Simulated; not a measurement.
BClGaH3

```xyz
6

B    -1.0459    0.6394   -0.6236
Ga    0.5683   -0.5974    0.0584
Cl    2.1906   -1.8585    0.7176
H    -1.9272   -0.1849   -0.6266
H    -0.5902    0.9705   -1.6908
H    -1.0548    1.4624    0.2584
```

These are results of RKS BHLYP-D4/def2-SVP, not measurements.

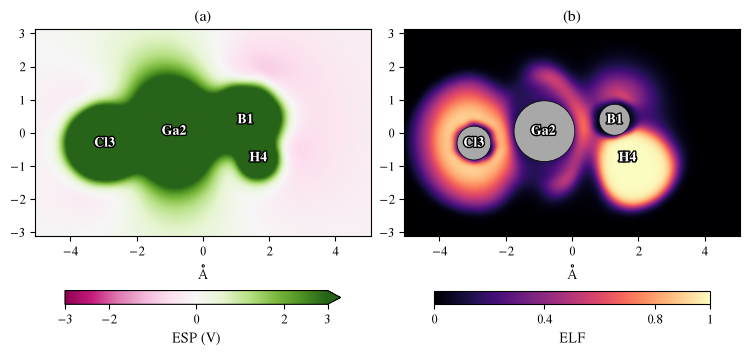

Figure 1. (a) molecular electrostatic potential; (b) ELF on the plane of atoms Ga2, B1 and H4. Grey discs cover the atomic cores in the ELF map.

### What do the fields say about this system?

The plane passes through B, Ga, Cl and H nuclei. Ga–B (2.14 Å): the ELF peaks at about 0.70 in the valence shell of B, 1.0 Å from its nucleus, and is about 0.60 at the midpoint. Ga–Cl (2.16 Å): the ELF peaks at about 0.85 in the valence shell of Cl, 0.8 Å from its nucleus, and is about 0.55 at the midpoint. B–H (1.21 Å): the ELF climbs to about 1 towards the hydrogen, as it does in any bond to H; a covalent bond by its length. The ELF also peaks beside Cl3, away from the bonds: lone-pair regions. In this plane, outside the dense part of the molecule, the potential is most negative (−0.8 V) near H4, H5 and H6, which lies off the plane.

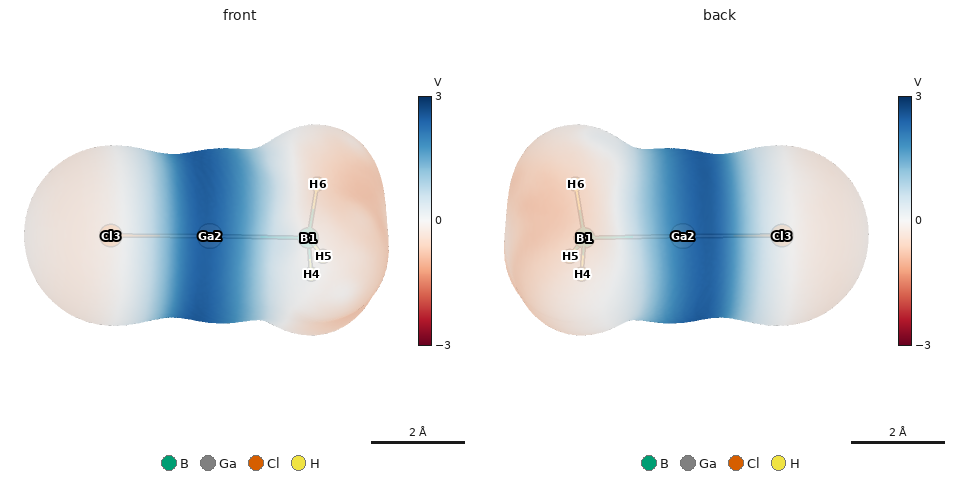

Figure 2. The molecular electrostatic potential painted on the density surface at 0.002 e/bohr³, seen from the front and from behind; the colour scale runs from red (negative) to blue (positive).

### Which sites attract a positive test charge, and which a negative one?

A positive charge is drawn to the negative regions and a negative charge to the positive ones. The most negative region (about −0.8 V) lies over H6, the most positive (about +2.5 V) over Ga2.

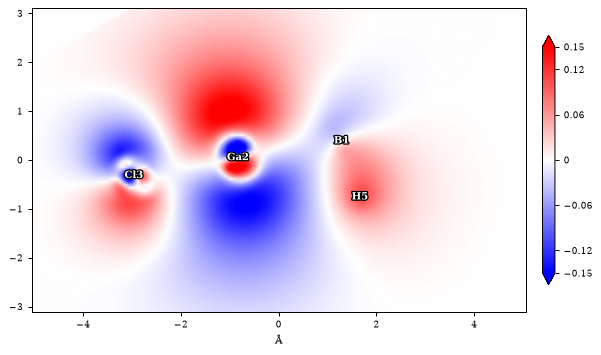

Figure 3. The LUMO on the plane of atoms Ga2, B1 and H5 (values in Å⁻³ᐟ²; the overall sign is arbitrary).

### What is the character of this orbital?

Its weight (Hirshfeld) is mainly on Ga2 (about 80 %), Cl3 (about 10 %) and B1 (about 5 %). It is one of a degenerate set, so its orientation is arbitrary. Its energy is −0.91 eV.

Timing: the BHLYP-D4/def2-SVP relaxation behind this (6 atoms in its input) took 36 s on one thread of Arm Neoverse V1, with a peak memory of 0.16 GiB. Launch command: `dft run input.yaml --threads 1 --pin off --max-ram 2048MiB --backend cpu --events-out ev --progress --plain --runs-dir out`. The host was shared, and the program was a development build.
